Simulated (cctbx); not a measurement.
# Structure factors of BaLiF₃: free atoms against the crystal

BaLiF₃ in the cubic space group Pm3̄m, a = 4.030 Å. Static structure factors of the conventional cell, from a PBE density from GPAW (a 550 eV cutoff and 5 × 5 × 5 k-points), are set against those of free spherical atoms at the same places. The cell and the atoms were relaxed with PBE first.

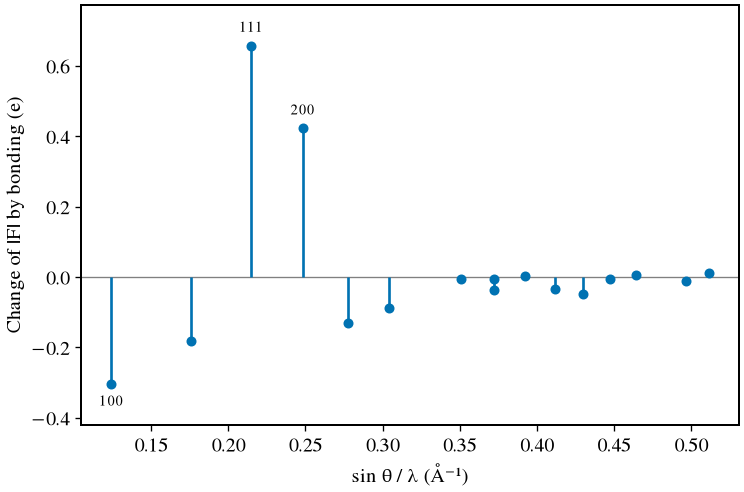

Among the reflections shown the largest change is on 111: |F| goes from 61.17 to 61.82 e, a change of +1.1 %. Past 0.35 Å⁻¹ no reflection shown changes by more than 0.05 e. The outer electrons, which bonding moves, are spread out in space, so they scatter to low angles; the compact cores rule the rest.

The run says nothing on whether this crystal structure is the stable one.

Values given without a source come from calculations.

Wall times in the study that this comes from, which may hold more runs than are used here (BaLiF3), on shared hosts:

| program | run | level | atoms | k-mesh | cutoff | hardware | wall time |
| --- | --- | --- | --- | --- | --- | --- | --- |
| GPAW | SCF and density | PBE | 5 | 5×5×5 | 550 eV | 4 MPI ranks of Intel Xeon Platinum 8559C (Emerald Rapids) | 6.1 s |
| cctbx | structure factors | – | – | – | – | 1 thread of Intel Xeon Platinum 8559C (Emerald Rapids) | 0.2 s |

Each time is that of one step. Some steps read the files of earlier runs, which need not all be listed here.
